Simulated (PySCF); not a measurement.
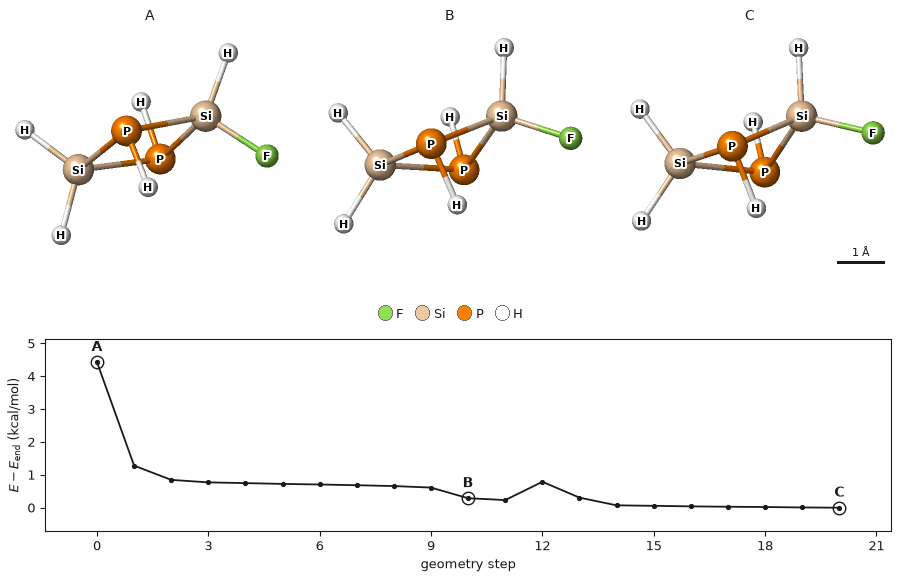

Frames of a relaxation of Si₂P₂H₅F, marked on the history of the run. A ball-and-stick model, seen from a free direction.

The start comes from GFN2-xTB. Its atoms were then displaced at random by about 0.01 Å.

Computed with PBE0-D3(BJ)/def2-SVP geometry optimisation, gas phase (PySCF 2.14.0, density-fitted response routines). 

> What happens along the run?

An H atom moves most after the best rigid fit: 0.65 Å. Largest moves by element: H 0.65 Å, F 0.52 Å, P 0.39 Å, Si 0.17 Å. Some distances before and after: H–P 1.365 → 1.435 Å, H–Si 1.448 → 1.490 Å, P–Si 2.317 → 2.287 Å, H–P 1.403 → 1.428 Å. Bond angles that change, for instance: Si–P–Si 83.2° → 77.5°, Si–P–H 94.8° → 89.1°, P–Si–H 119.2° → 113.7°. After 20 geometry steps the energy has fallen by 4.43 kcal/mol. From step 0 to 10: an H atom moves most (0.54 Å), energy −4.14 kcal/mol. From step 10 to 20: the F atom moves most (0.14 Å), energy −0.29 kcal/mol.

The PBE0-D3(BJ)/def2-SVP geometry optimisation behind this (10 atoms in its input) took 3 min of wall time on one thread of Arm Neoverse N1, with a peak memory of 0.5 GiB. The host was shared with other jobs, which can slow a run.
